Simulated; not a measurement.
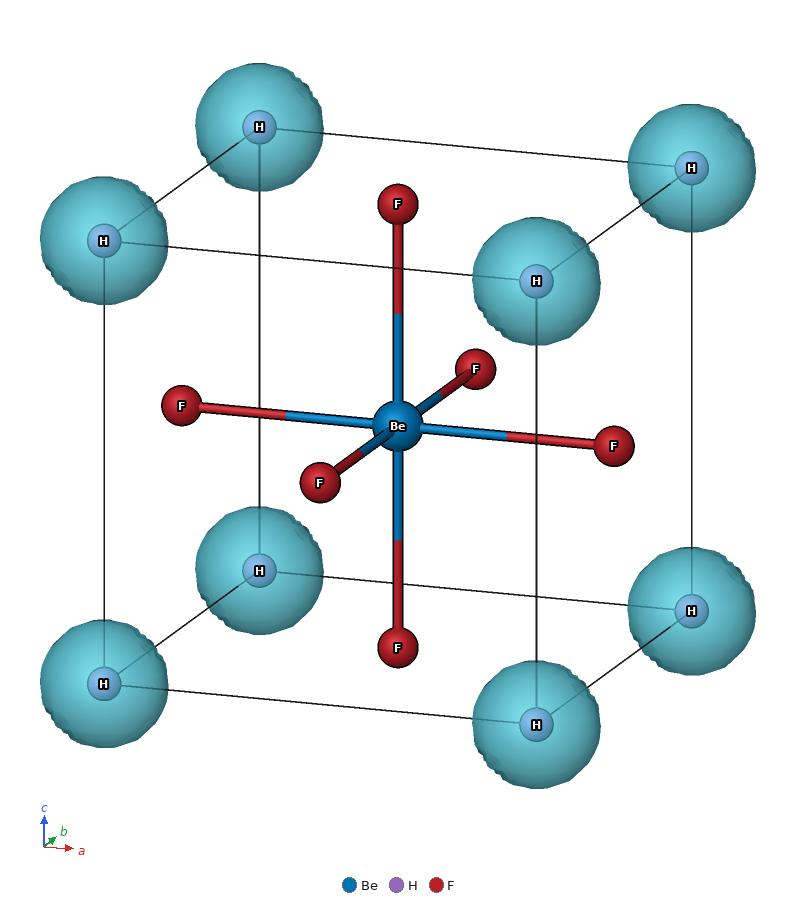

*BeHF₃. Isosurface of the electron localisation function at 0.85 (cyan), seen slightly off an axis. Only the valence region is drawn (cores and ρ < 0.01 e/Å³ removed). Sticks mark near contacts.*

Space group Pm-3m; a structure generated by program, which may or may not match a known phase.

Method: DFT PBE, scalar-relativistic, plane waves, PAW.

Core electrons are frozen (PAW), and the valence fields are smoothed inside the atomic spheres.

**What do the ELF domains correspond to?**

The surface consists of one region around a hydrogen nucleus, counted in one cell of 5 atoms. Regions shared between cells count once.

Values along some short contacts:
Be–F (1.72 Å): the ELF peaks at about 0.80 in the valence shell of F, 0.6 Å from its nucleus, and is about 0.75 at the midpoint. F–H (2.44 Å): the ELF climbs to about 1 towards the hydrogen, as it does in any bond to H.

The PBE cell relaxation behind this (5 atoms in its input) took 3.6 s of wall time on one thread of AMD EPYC 9R45 (Zen 5), with a peak memory of 0.41 GiB. The host was shared, so the time is rough. The program was a development build.
